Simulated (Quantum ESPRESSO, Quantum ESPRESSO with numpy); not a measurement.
# Band extrema and thermoelectric coefficients of Ba2SeS (invented, started as alpha-NaFeO2), part 6 of 6

How do electrons and holes move in Ba2SeS (invented, started as alpha-NaFeO2)? Find the band edges, their curvature and the transport coefficients against doping.

Quantum ESPRESSO 7.5; DFT PBE, scalar-relativistic, plane waves, SG15 norm-conserving pseudopotentials.

So far. Step 6 (Bands along a path): The path shows an indirect gap of 2.08 eV (valence top at Γ, conduction bottom at F). The least direct gap is 2.25 eV. Step 7 (Curvature at the band edges): The refined gap is 2.076 eV, within a few meV of the value on the ground-state mesh. Spin–orbit coupling is left out, and with these heavy atoms it can move the edges and change the masses.

## Step 8: Boltzmann transport at constant relaxation time (continued)

Rigid bands, constant relaxation time; rows that the mesh does not resolve are left out; y agrees with x. Transport, by row, the first 40 of 48 rows:

| T (K) | doping (cm^-3, + holes) | mu - E_VBM (eV) | S x (uV/K) | S z (uV/K) | sigma/tau x (1/(Ω m s)) | sigma/tau z (1/(Ω m s)) | kappa_e/tau x (W/(m K s)) | kappa_e/tau z (W/(m K s)) | S² sigma/tau x (W/(m K² s)) | S² sigma/tau z (W/(m K² s)) | R_H, B along z (cm³/C) | Lorenz number (1e-8 V²/K²) | conductivity mass (m_e) | minority/majority carriers | mean S with tau ~ 1/DOS (uV/K) |
| --- | --- | --- | --- | --- | --- | --- | --- | --- | --- | --- | --- | --- | --- | --- | --- |
| 300 | -1.00e21 | 2.394 | -34.9 | -35.3 | 5.53e19 | 5.72e19 | 4.01e14 | 4.08e14 | 6.76e10 | 7.12e10 | -0.00554 | 2.4 | 0.503 | 3.80e-42 | -21.3 |
| 300 | -3.00e20 | 2.222 | -66.4 | -69 | 1.86e19 | 1.81e19 | 1.26e14 | 1.25e14 | 8.19e10 | 8.63e10 | -0.0185 | 2.27 | 0.458 | 9.90e-39 | -39.7 |
| 300 | -1.00e20 | 2.138 | -124.9 | -125.4 | 6.55e18 | 6.30e18 | 3.99e13 | 3.90e13 | 1.02e11 | 9.91e10 | -0.0556 | 2.04 | 0.436 | 7.50e-37 | -91.8 |
| 300 | -3.00e19 | 2.085 | -213.7 | -213.3 | 1.99e18 | 1.92e18 | 1.11e13 | 1.09e13 | 9.09e10 | 8.72e10 | -0.184 | 1.87 | 0.43 | 1.90e-35 | -176.7 |
| 300 | -1.00e19 | 2.05 | -304.1 | -303.4 | 6.64e17 | 6.41e17 | 3.59e12 | 3.51e12 | 6.14e10 | 5.90e10 | -0.548 | 1.81 | 0.429 | 2.20e-34 | -265.3 |
| 300 | -3.00e18 | 2.017 | -406.4 | -405.6 | 1.99e17 | 1.93e17 | 1.06e12 | 1.04e12 | 3.29e10 | 3.17e10 | -1.82 | 1.79 | 0.429 | 2.70e-33 | -366.9 |
| 300 | -1.00e18 | 1.988 | -500.7 | -499.8 | 6.64e16 | 6.42e16 | 3.53e11 | 3.45e11 | 1.66e10 | 1.60e10 | -5.46 | 1.78 | 0.429 | 2.50e-32 | -460.9 |
| 300 | -1.00e17 | 1.928 | -698.9 | -698 | 6.64e15 | 6.42e15 | 3.53e10 | 3.44e10 | 3.24e9 | 3.13e9 | -54.6 | 1.78 | 0.429 | 2.50e-30 | -659 |
| 300 | 1.00e17 | 0.1664 | 807 | 815.5 | 2.81e15 | 2.57e15 | 1.99e10 | 1.88e10 | 1.83e9 | 1.71e9 | 47.4 | 2.38 | 1.03 | 2.50e-30 | 710.8 |
| 300 | 1.00e18 | 0.1068 | 608.8 | 617.2 | 2.81e16 | 2.57e16 | 1.99e11 | 1.88e11 | 1.04e10 | 9.80e9 | 4.74 | 2.38 | 1.03 | 2.50e-32 | 512.8 |
| 300 | 3.00e18 | 0.0782 | 514.7 | 523 | 8.43e16 | 7.72e16 | 5.96e11 | 5.63e11 | 2.23e10 | 2.11e10 | 1.58 | 2.38 | 1.03 | 2.80e-33 | 419 |
| 300 | 1.00e19 | 0.0464 | 412.6 | 420.8 | 2.80e17 | 2.57e17 | 1.98e12 | 1.87e12 | 4.77e10 | 4.55e10 | 0.469 | 2.38 | 1.03 | 2.40e-34 | 318.1 |
| 300 | 3.00e19 | 0.016 | 322.3 | 330.2 | 8.35e17 | 7.69e17 | 5.91e12 | 5.61e12 | 8.67e10 | 8.39e10 | 0.153 | 2.38 | 1.04 | 2.50e-35 | 231.1 |
| 300 | 1.00e20 | -0.0215 | 231 | 238.2 | 2.74e18 | 2.56e18 | 1.95e13 | 1.86e13 | 1.46e11 | 1.45e11 | 0.0437 | 2.39 | 1.05 | 1.80e-36 | 148.6 |
| 300 | 3.00e20 | -0.0652 | 160.3 | 166.6 | 8.07e18 | 7.72e18 | 5.85e13 | 5.65e13 | 2.07e11 | 2.14e11 | 0.0134 | 2.42 | 1.06 | 1.10e-37 | 89.3 |
| 300 | 1.00e21 | -0.1339 | 107 | 109.5 | 2.60e19 | 2.60e19 | 1.97e14 | 1.93e14 | 2.97e11 | 3.11e11 | 0.00367 | 2.51 | 1.08 | 2.30e-39 | 33.8 |
| 600 | -1.00e21 | 2.387 | -68.6 | -67.5 | 5.56e19 | 5.68e19 | 7.78e14 | 7.66e14 | 2.62e11 | 2.59e11 | -0.00556 | 2.3 | 0.503 | 2.50e-21 | -42.9 |
| 600 | -3.00e20 | 2.206 | -124 | -127.5 | 1.81e19 | 1.79e19 | 2.29e14 | 2.27e14 | 2.78e11 | 2.90e11 | -0.0186 | 2.11 | 0.47 | 2.70e-19 | -84.7 |
| 600 | -1.00e20 | 2.108 | -200.2 | -203 | 6.27e18 | 6.11e18 | 7.27e13 | 7.25e13 | 2.51e11 | 2.52e11 | -0.0557 | 1.95 | 0.453 | 5.50e-18 | -156.6 |
| 600 | -3.00e19 | 2.03 | -297.2 | -299.5 | 1.91e18 | 1.85e18 | 2.12e13 | 2.11e13 | 1.68e11 | 1.66e11 | -0.185 | 1.87 | 0.447 | 8.20e-17 | -252.1 |
| 600 | -1.00e19 | 1.969 | -389.9 | -392.1 | 6.38e17 | 6.20e17 | 6.99e12 | 6.98e12 | 9.70e10 | 9.53e10 | -0.555 | 1.84 | 0.446 | 8.10e-16 | -344.4 |
| 600 | -3.00e18 | 1.905 | -493 | -495.1 | 1.92e17 | 1.86e17 | 2.09e12 | 2.09e12 | 4.66e10 | 4.56e10 | -1.85 | 1.83 | 0.445 | 9.20e-15 | -447.3 |
| 600 | -1.00e18 | 1.848 | -587.5 | -589.6 | 6.39e16 | 6.21e16 | 6.95e11 | 6.94e11 | 2.21e10 | 2.16e10 | -5.55 | 1.83 | 0.445 | 8.40e-14 | -541.7 |
| 600 | -1.00e17 | 1.729 | -785.8 | -787.9 | 6.39e15 | 6.21e15 | 6.95e10 | 6.94e10 | 3.95e9 | 3.85e9 | -55.5 | 1.83 | 0.445 | 8.40e-12 | -740 |
| 600 | 1.00e17 | 0.4101 | 946.4 | 950 | 2.54e15 | 2.46e15 | 3.31e10 | 3.06e10 | 2.28e9 | 2.22e9 | 42 | 2.14 | 1.12 | 8.40e-12 | 836.8 |
| 600 | 1.00e18 | 0.291 | 748 | 751.6 | 2.54e16 | 2.46e16 | 3.31e11 | 3.06e11 | 1.42e10 | 1.39e10 | 4.2 | 2.14 | 1.12 | 8.40e-14 | 638.5 |
| 600 | 3.00e18 | 0.2342 | 653.5 | 657.1 | 7.62e16 | 7.38e16 | 9.93e11 | 9.18e11 | 3.26e10 | 3.18e10 | 1.4 | 2.14 | 1.12 | 9.30e-15 | 544 |
| 600 | 1.00e19 | 0.1716 | 550.1 | 553.6 | 2.54e17 | 2.46e17 | 3.31e12 | 3.06e12 | 7.68e10 | 7.53e10 | 0.419 | 2.14 | 1.12 | 8.40e-16 | 440.8 |
| 600 | 3.00e19 | 0.114 | 456.4 | 459.8 | 7.61e17 | 7.37e17 | 9.88e12 | 9.14e12 | 1.58e11 | 1.56e11 | 0.139 | 2.13 | 1.12 | 9.10e-17 | 347.8 |
| 600 | 1.00e20 | 0.049 | 356.1 | 359 | 2.52e18 | 2.45e18 | 3.25e13 | 3.01e13 | 3.20e11 | 3.16e11 | 0.0415 | 2.11 | 1.13 | 7.80e-18 | 249.3 |
| 600 | 3.00e20 | -0.0151 | 269.7 | 271.5 | 7.46e18 | 7.30e18 | 9.41e13 | 8.72e13 | 5.43e11 | 5.38e11 | 0.0137 | 2.07 | 1.14 | 7.50e-19 | 166.8 |
| 600 | 1.00e21 | -0.0977 | 186.2 | 185.2 | 2.39e19 | 2.36e19 | 2.82e14 | 2.61e14 | 8.29e11 | 8.11e11 | 0.0041 | 1.93 | 1.18 | 4.60e-20 | 91.2 |
| 900 | -1.00e21 | 2.375 | -98.6 | -96.3 | 5.57e19 | 5.62e19 | 1.10e15 | 1.08e15 | 5.41e11 | 5.21e11 | -0.00557 | 2.18 | 0.505 | 3.60e-14 | -64.8 |
| 900 | -3.00e20 | 2.179 | -169.3 | -171.3 | 1.76e19 | 1.76e19 | 3.25e14 | 3.17e14 | 5.05e11 | 5.15e11 | -0.0186 | 2.03 | 0.48 | 1.50e-12 | -123.9 |
| 900 | -1.00e20 | 2.061 | -252 | -254.6 | 6.04e18 | 5.96e18 | 1.06e14 | 1.04e14 | 3.84e11 | 3.87e11 | -0.0558 | 1.94 | 0.468 | 2.10e-11 | -203.4 |
| 900 | -3.00e19 | 1.955 | -351.5 | -354.1 | 1.83e18 | 1.80e18 | 3.12e13 | 3.07e13 | 2.26e11 | 2.26e11 | -0.186 | 1.89 | 0.464 | 2.70e-10 | -301.7 |
| 900 | -1.00e19 | 1.866 | -444.9 | -447.5 | 6.12e17 | 6.02e17 | 1.04e13 | 1.02e13 | 1.21e11 | 1.21e11 | -0.557 | 1.88 | 0.463 | 2.50e-9 | -394.8 |
| 900 | -3.00e18 | 1.772 | -548.2 | -550.8 | 1.84e17 | 1.81e17 | 3.10e12 | 3.06e12 | 5.53e10 | 5.48e10 | -1.86 | 1.88 | 0.462 | 2.90e-8 | -498 |
| 900 | -1.00e18 | 1.686 | -642.8 | -645.3 | 6.13e16 | 6.03e16 | 1.03e12 | 1.02e12 | 2.53e10 | 2.51e10 | -5.57 | 1.87 | 0.462 | 2.60e-7 | -592.5 |
| 900 | -1.00e17 | 1.507 | -841.1 | -843.7 | 6.13e15 | 6.03e15 | 1.04e11 | 1.02e11 | 4.34e9 | 4.29e9 | -55.7 | 1.88 | 0.462 | 2.60e-5 | -790.9 |

Mean of the diagonal. The Seebeck coefficient by p-type doping:

| p-type doping (cm^-3) | 300 K (μV/K) | 600 K (μV/K) | 900 K (μV/K) |
| --- | --- | --- | --- |
| 1.0e17 | 810 | 948 | 1010 |
| 1.0e18 | 612 | 749 | 812 |
| 3.0e18 | 517 | 655 | 718 |
| 1.0e19 | 415 | 551 | 614 |
| 3.0e19 | 325 | 458 | 520 |
| 1.0e20 | 233 | 357 | 417 |
| 3.0e20 | 162 | 270 | 325 |
| 1.0e21 | 108 | 186 | 228 |

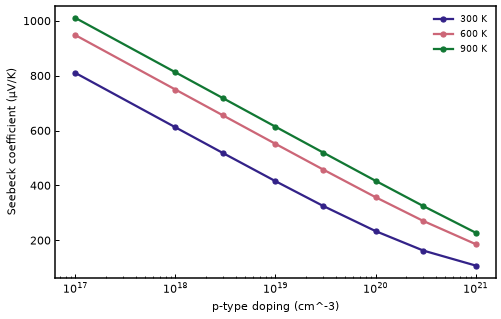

Seebeck coefficient against p-type doping.

The density of states has structure finer than the step of the table below, so its rows give means over 0.25 eV, whole bins alone (the curve runs from -1.5 to 3.56 eV). Peaks (eV: height): -1.420: 7.31, -0.900: 17.4, -0.640: 17.4.

Table of density of states by energy, zero at the valence-band maximum; means over each step:

| energy (eV) | density of states (states/eV/cell) |
| --- | --- |
| -1.25 | 5.08 |
| -1.00 | 9.92 |
| -0.75 | 9.45 |
| -0.50 | 10.3 |
| -0.25 | 5.83 |
| 0.00 | 0.410 |
| 0.25 | 0 |
| 0.50 | 0 |
| 0.75 | 0 |
| 1.00 | 0 |
| 1.25 | 0 |
| 1.50 | 0 |
| 1.75 | 0 |
| 2.00 | 0.0333 |
| 2.25 | 0.468 |
| 2.50 | 0.835 |
| 2.75 | 1.09 |
| 3.00 | 1.47 |
| 3.25 | 1.75 |

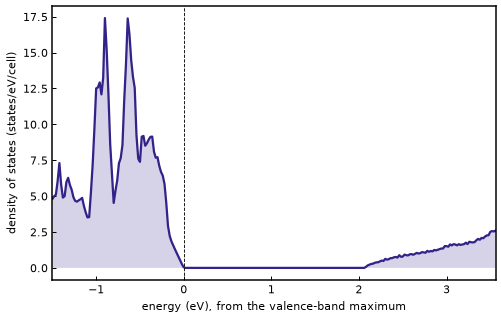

Density of states against energy.

Settings: bands on 12×12×12 points, 1086 star functions (5 a point), sums on 81×81×81; no shift of the gap.

The thermal density-of-states mass of electrons, 1.1 mₑ, agrees with 1.1 mₑ from the curvature and the valley count.

## Step 9: Summary of results

| Property | Result |
| --- | --- |
| gap | 2.076 eV, indirect |
| valence-band maximum | Γ |
| conduction-band minimum | F |
| electron masses (mₑ) | 0.325, 0.329, 1.31 |
| electron valleys | 3 |
| hole masses along [100], from the top branch down (mₑ) | 1.22, 0.292, 0.766 |
| hole masses along [001], from the top branch down (mₑ) | 0.817, 0.817, 0.333 |
| Seebeck coefficient at 300 K, n-type 1e19 cm⁻³ (x, y, z) | -304, -304, -303 µV/K |
| Seebeck coefficient at 300 K, p-type 1e19 cm⁻³ (x, y, z) | 413, 413, 421 µV/K |

In words: Ba2SeS (invented, started as alpha-NaFeO2) has an indirect gap of 2.08 eV at this level, from Γ to F, with conductivity masses of 0.44 mₑ (from the curvature) for electrons and 1.0 mₑ (thermal average) for holes. The conduction valley is strongly anisotropic: its heaviest mass is 4.0 times its lightest. The valence top is 2-fold degenerate, so holes have several branches whose masses depend on direction. At 1e20 cm⁻³ and 300 K the power factor over τ is larger for holes, by a factor of 1.4; equal relaxation times are assumed, which favours heavy bands. Between 1e17 and 1e18 cm⁻³ the Seebeck coefficient of holes falls by 198 µV/K, the (k/e) ln 10 = 198 µV/K a decade of a non-degenerate gas. At 300 K and 1e18 cm⁻³ the holes give a Lorenz number of 2.38e-8 V²/K², against 1.86e-8 for one parabolic band: non-parabolic or further bands raise it, and so does an edge that the interpolation resolves poorly, so the value is rough. Semilocal functionals usually give gaps that are too small, and light masses that are too light along with them. Spin–orbit coupling is left out, which can shift and split bands of the heavier elements. The structure was built on a prototype and is not known to exist; its stability against other structures was not tested.

Measured cost of this study's runs, whether or not they are used above (Quantum ESPRESSO's pw.x, PBE, Ba2SeS, 4 atoms, cutoff 60 Ry), all on 4 MPI ranks of AMD EPYC 9R14 (Zen 4), shared host:

| run | k-mesh | dense mesh | runs | wall time |
| --- | --- | --- | --- | --- |
| SCF | 6×6×6 | – | 2 | 40 to 62 s each |
| cell relaxation | 6×6×6 | – | 1 | 6.4 min |
| states at fixed density | 12×12×12 | 12×12×12 | 1 | 6.3 min |
| bands at fixed density | – | – | 2 | 1.9 to 5.4 min each |

Each time is that of one step. Some steps read the files of earlier runs, which need not all be listed here.

[Hosts, paths, dates, database ids (printed as entryN), source tags and the programs' standing remarks are cut or masked in the printed files.]
